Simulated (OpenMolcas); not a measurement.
## Excited-state calculation, with input and output: C₃H₃BN₂ (part 2 of 3)

C₃H₃BN₂, SMILES CB(C#N)C#N; RASPT2/ANO-S-VDZ (OpenMolcas 26.06). The geometry comes from this level: PBE0-D4/def2-TZVP.

Geometry of the input (Å):
```
C  -0.3940  -0.5809  0.9852
B  0.1615  0.1584  -0.2510
C  0.8280  -0.5990  -1.4041
N  1.3274  -1.1985  -2.2523
C  0.0222  1.6763  -0.4065
N  -0.0948  2.8197  -0.4906
H  -1.4339  -0.8437  0.7302
H  0.1167  -1.5213  1.1941
H  -0.4447  0.0428  1.8780
```

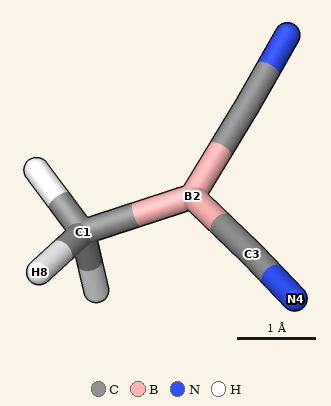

**Figure 1.** The structure as given in the input (stick view, seen at a tilt; atoms are numbered from 1 in the order of the input).

## What the program printed, continued
```
          iter iter root      energy       change     param      element    value   shift minimum  type update hh:mm:ss
 Nr of preliminary CI iterations:   1
        1   1    3    0  -248.61090435    0.00E+00  -2.26E-06   19  26 1 -2.96E-06   0.26   0.00    SX    NO    0:00:00
        2   1    3    0  -248.61090435   -1.11E-10  -1.51E-06   19  26 1 -2.17E-06   0.26   0.00    SX    NO    0:00:00
        3   1    3    0  -248.61090435   -3.98E-11  -9.13E-07   19  26 1 -1.58E-06   0.26   0.00    SX    NO    0:00:00
        4   1    2    0  -248.61090435   -1.69E-11  -7.62E-07   19  26 1 -1.17E-06   0.26   0.00    SX    NO    0:00:00
      Convergence after  4 iterations
        5   1    2    0  -248.61090435   -8.70E-12  -7.62E-07   19  26 1 -8.68E-07   0.26   0.00    SX    NO    0:00:00

      ************************************************************************************************************************
                                                      Wave function printout:
                       occupation of active orbitals, and spin coupling of open shells (u,d: Spin up or down)
      ************************************************************************************************************************

      Note: transformation to natural orbitals
      has been made, which may change the order of the CSFs.

      printout of CI-coefficients larger than  0.05 for root  1
      energy=    -248.838875
      conf/sym  11     Coeff  Weight
             1  20   0.99613 0.99227
             2  ud  -0.08622 0.00743

      printout of CI-coefficients larger than  0.05 for root  2
      energy=    -248.639392
      conf/sym  11     Coeff  Weight
             1  20   0.08446 0.00713
             2  ud   0.99283 0.98571
             3  02  -0.08460 0.00716

      printout of CI-coefficients larger than  0.05 for root  3
      energy=    -248.354446
      conf/sym  11     Coeff  Weight
             2  ud   0.08281 0.00686
             3  02   0.99626 0.99254

      Natural orbitals and occupation numbers for root  1
      sym 1:   1.999121   0.000879

      Natural orbitals and occupation numbers for root  2
      sym 1:   0.999815   1.000185

      Natural orbitals and occupation numbers for root  3
      sym 1:   0.000879   1.999121

      ************************************************************************************************************************
      *                                                    Final results                                                     *
      ************************************************************************************************************************

++    Final optimization conditions:
      ------------------------------

      Average CI energy                            -248.61090435
      RASSCF energy for state  3                   -248.35444632
      Super-CI energy                                -0.00000000
      RASSCF energy change                           -0.00000000
      Max change in MO coefficients              -1.035E-06
      Max non-diagonal density matrix element    -7.617E-07
      Maximum BLB matrix element                 -8.676E-07
      (orbital pair  19,  26 in symmetry   1)
      Norm of electronic gradient            1.372E-01
--

      Final state energy(ies):
      ------------------------

::    RASSCF root number  1 Total energy:   -248.83887514
::    RASSCF root number  2 Total energy:   -248.63939161
::    RASSCF root number  3 Total energy:   -248.35444632
      Von Neumann Entropy (Root   1) =  0.00554

      Mulliken population analysis for root number:  1
      -----------------------------------------------

++    Molecular charges:
      ------------------

      Mulliken charges per centre
      ---------------------------

                C1      B2      C3      N4      C5      N6      H7      H8      H9
      Total    6.3757  4.9302  5.9795  7.1662  5.9156  7.1586  0.8292  0.8306  0.8145

      N-E     -0.3757  0.0698  0.0205 -0.1662  0.0844 -0.1586  0.1708  0.1694  0.1855

      Total electronic charge=   40.000000

      Total            charge=   -0.000000
--

      Expectation values of various properties for root number:  1
      -----------------------------------------------------------

++    Molecular properties:
      ---------------------

      Charge (e):
                      =   -0.0000
      Dipole Moment (debye):
      Origin of the operator (angstrom)=    0.2914    0.3596   -0.6054
                   X= -1.4554E+00               Y= -1.7191E+00               Z=  3.2001E+00           Total=  3.9133E+00
      Quadrupole Moment (debye*angstrom):
      Origin of the operator (angstrom)=    0.2914    0.3596   -0.6054
                  XX= -3.5695E+01              XY=  4.4381E+00              XZ=  2.8166E+00              YY= -4.8725E+01
                  YZ= -4.5494E+00              ZZ= -3.8562E+01
      In traceless form (debye*angstrom)
                  XX=  7.9486E+00              XY=  6.6572E+00              XZ=  4.2249E+00              YY= -1.1596E+01
                  YZ= -6.8242E+00              ZZ=  3.6478E+00
--

      LoProp population analysis for root number:  1
      -----------------------------------------------

++    LoProp analysis:
      ----------------

++    Static properties:
      ------------------

      LoProp Charges per center

                   C1       B2       C3       N4       C5       N6       H7       H8       H9
      Nuclear      6.0000   5.0000   6.0000   7.0000   6.0000   7.0000   1.0000   1.0000   1.0000
      Electronic  -6.5297  -4.5820  -6.0147  -7.1787  -5.9912  -7.1654  -0.8341  -0.8572  -0.8472

      Total       -0.5297   0.4180  -0.0147  -0.1787   0.0088  -0.1654   0.1659   0.1428   0.1528
--

      Natural Bond Order analysis for root number:  1

++    Natural Bond Order analysis
      ---------------------------
      Based on LoProp computed density
      -------------------------------------------------------------------------------------
      Atom A       Atom B       Bond Order | Atom A       Atom B       Bond Order
        C1           B2             0.781  |   C3           N4             0.784
      -------------------------------------------------------------------------------------
      NBO located      3.129 electrons involved in    2 bonds.
      NBO located      0.986 non-bonded electrons on atom C1
      NBO located      0.991 non-bonded electrons on atom B2
      NBO located      0.990 non-bonded electrons on atom C3
      NBO located      0.998 non-bonded electrons on atom N4
      NBO located      0.998 non-bonded electrons on atom C5
      NBO located      0.997 non-bonded electrons on atom N6
      The remaining   14.484 electrons are to be considered as diffuse
--

--

      Von Neumann Entropy (Root   2) =  1.00000

      Mulliken population analysis for root number:  2
      -----------------------------------------------

++    Molecular charges:
      ------------------

      Mulliken charges per centre
      ---------------------------

                C1      B2      C3      N4      C5      N6      H7      H8      H9
      Total    6.3489  5.1633  5.8724  7.0511  5.9019  7.1826  0.8343  0.8313  0.8143

      N-E     -0.3489 -0.1633  0.1276 -0.0511  0.0981 -0.1826  0.1657  0.1687  0.1857

      Total electronic charge=   40.000000

      Total            charge=   -0.000000
--

      Expectation values of various properties for root number:  2
      -----------------------------------------------------------

++    Molecular properties:
      ---------------------

      Charge (e):
                      =   -0.0000
      Dipole Moment (debye):
      Origin of the operator (angstrom)=    0.2914    0.3596   -0.6054
                   X= -3.7449E-01               Y= -3.2855E+00               Z=  1.4603E+00           Total=  3.6148E+00
      Quadrupole Moment (debye*angstrom):
      Origin of the operator (angstrom)=    0.2914    0.3596   -0.6054
                  XX= -3.7159E+01              XY=  3.2479E+00              XZ=  8.2257E-01              YY= -4.6847E+01
                  YZ= -3.5971E+00              ZZ= -3.7139E+01
      In traceless form (debye*angstrom)
                  XX=  4.8336E+00              XY=  4.8718E+00              XZ=  1.2339E+00              YY= -9.6980E+00
                  YZ= -5.3956E+00              ZZ=  4.8644E+00
--

      LoProp population analysis for root number:  2
      -----------------------------------------------

++    LoProp analysis:
      ----------------

++    Static properties:
      ------------------

      LoProp Charges per center

                   C1       B2       C3       N4       C5       N6       H7       H8       H9
      Nuclear      6.0000   5.0000   6.0000   7.0000   6.0000   7.0000   1.0000   1.0000   1.0000
      Electronic  -6.5091  -4.8326  -5.8588  -7.0701  -5.9805  -7.1954  -0.8461  -0.8591  -0.8483

      Total       -0.5091   0.1674   0.1412  -0.0701   0.0195  -0.1954   0.1539   0.1409   0.1517
--

      Natural Bond Order analysis for root number:  2

++    Natural Bond Order analysis
      ---------------------------
      Based on LoProp computed density
      -------------------------------------------------------------------------------------
      Atom A       Atom B       Bond Order
        C3           N4             0.776
      -------------------------------------------------------------------------------------
      NBO located      1.552 electrons involved in    1 bonds.
      NBO located      0.999 non-bonded electrons on atom C1
      NBO located      0.999 non-bonded electrons on atom B2
      NBO located      0.989 non-bonded electrons on atom C3
      NBO located      0.930 non-bonded electrons on atom C3
      NBO located      0.998 non-bonded electrons on atom N4
      NBO located      0.998 non-bonded electrons on atom C5
      NBO located      0.997 non-bonded electrons on atom N6
      The remaining   14.664 electrons are to be considered as diffuse
--

--

      Von Neumann Entropy (Root   3) =  0.00554

      Mulliken population analysis for root number:  3
      -----------------------------------------------

++    Molecular charges:
      ------------------

      Mulliken charges per centre
      ---------------------------

                C1      B2      C3      N4      C5      N6      H7      H8      H9
      Total    6.3221  5.3965  5.7654  6.9360  5.8882  7.2066  0.8393  0.8319  0.8140

      N-E     -0.3221 -0.3965  0.2346  0.0640  0.1118 -0.2066  0.1607  0.1681  0.1860

      Total electronic charge=   40.000000

      Total            charge=   -0.000000
--

      Expectation values of various properties for root number:  3
      -----------------------------------------------------------

++    Molecular properties:
      ---------------------

      Charge (e):
                      =   -0.0000
      Dipole Moment (debye):
      Origin of the operator (angstrom)=    0.2914    0.3596   -0.6054
                   X=  7.0648E-01               Y= -4.8518E+00               Z= -2.7952E-01           Total=  4.9109E+00
      Quadrupole Moment (debye*angstrom):
      Origin of the operator (angstrom)=    0.2914    0.3596   -0.6054
                  XX= -3.8624E+01              XY=  2.0575E+00              XZ= -1.1714E+00              YY= -4.4970E+01
                  YZ= -2.6447E+00              ZZ= -3.5716E+01
      In traceless form (debye*angstrom)
                  XX=  1.7184E+00              XY=  3.0863E+00              XZ= -1.7571E+00              YY= -7.7995E+00
                  YZ= -3.9670E+00              ZZ=  6.0811E+00
--

      LoProp population analysis for root number:  3
      -----------------------------------------------

++    LoProp analysis:
      ----------------

++    Static properties:
      ------------------

      LoProp Charges per center

                   C1       B2       C3       N4       C5       N6       H7       H8       H9
      Nuclear      6.0000   5.0000   6.0000   7.0000   6.0000   7.0000   1.0000   1.0000   1.0000
      Electronic  -6.4885  -5.0832  -5.7029  -6.9616  -5.9698  -7.2255  -0.8581  -0.8611  -0.8494

      Total       -0.4885  -0.0832   0.2971   0.0384   0.0302  -0.2255   0.1419   0.1389   0.1506
--

      Natural Bond Order analysis for root number:  3

++    Natural Bond Order analysis
      ---------------------------
      Based on LoProp computed density
      -------------------------------------------------------------------------------------
      Atom A       Atom B       Bond Order | Atom A       Atom B       Bond Order
        B2           C3             0.787  |   C3           N4             0.792
      -------------------------------------------------------------------------------------
      NBO located      3.157 electrons involved in    2 bonds.
      NBO located      0.999 non-bonded electrons on atom C1
      NBO located      0.993 non-bonded electrons on atom B2
      NBO located      0.986 non-bonded electrons on atom C3
      NBO located      0.998 non-bonded electrons on atom N4
      NBO located      0.965 non-bonded electrons on atom N4
      NBO located      0.998 non-bonded electrons on atom C5
      NBO located      0.997 non-bonded electrons on atom N6
      The remaining   12.586 electrons are to be considered as diffuse
--

--

      Average orbitals are written to the RASORB file
      Natural orbitals for root   1 are written to the RASORB.1 file
      Natural orbitals for root   2 are written to the RASORB.2 file
      Natural orbitals for root   3 are written to the RASORB.3 file
      Spin density orbitals for root   1 are written to the SPDORB.1 file
      Spin density orbitals for root   2 are written to the SPDORB.2 file
      Spin density orbitals for root   3 are written to the SPDORB.3 file

--- Stop Module: rasscf /rc=_RC_ALL_IS_WELL_ ---
           step13.RasOrb.2 step13.RasOrb.3 step13.rasscf.h5 step13.SpdOrb.1 step13.SpdOrb.2 step13.SpdOrb.3 xmldump
--- Module rasscf spent 3 seconds ---

--- Start Module: caspt2 ---

                                              &CASPT2

                       available to each process: 1.9 GB of memory, 1 thread

++    Wave function specifications:
      -----------------------------
```

The OpenMolcas run behind this (9 atoms in its input) needed 8.7 s (wall time) on one thread of AMD EPYC 7R43 (Zen 3). Launch command: `pymolcas step13.inp > step13.log`. The host was shared with other jobs.
